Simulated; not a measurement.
# Layer-resolved density of states of 2H-VTe₂ under 1T-HfS₂

The density of states of 2H-VTe₂ under 1T-HfS₂, projected onto the atoms of each layer (PBEsol-D3(BJ), 36 × 36 k-points in the plane). Symbols along the top name the layers, the dashed line is the Fermi level. The brightest or darkest 1 % of values share one colour.

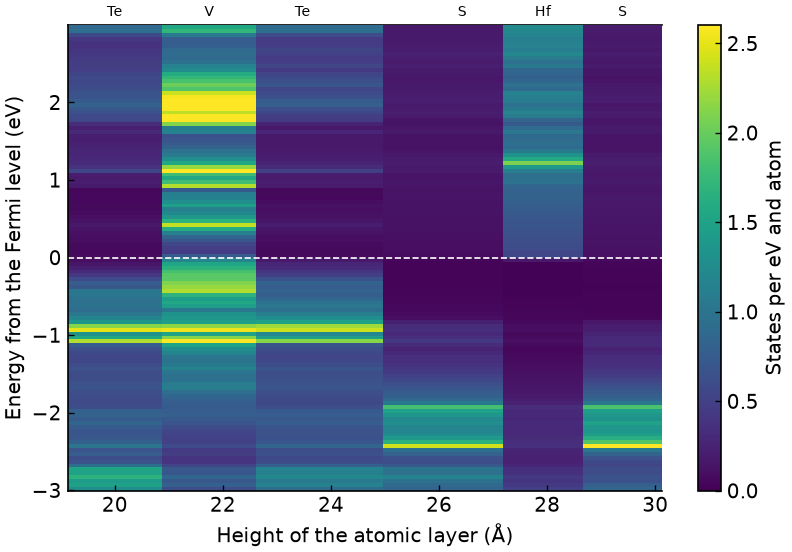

Within 1 eV of the Fermi level the V layer at 21.8 Å has the most states, 1.46 per eV and atom, and the S layers at 26.4 and 29.4 Å the fewest, 0.10. Spin–orbit coupling is left out. Both sheets share one cell in the plane, so at least one of them is strained.

Unless a measurement is named, the values are calculated.

The run (SCF, bands and DOS, PBEsol-D3(BJ), spin-polarised, HfVTe2S2, 6 atoms, k-mesh 36×36×1, cutoff 420 eV) took 7.8 min on 4 threads of Arm Neoverse V1, shared host.
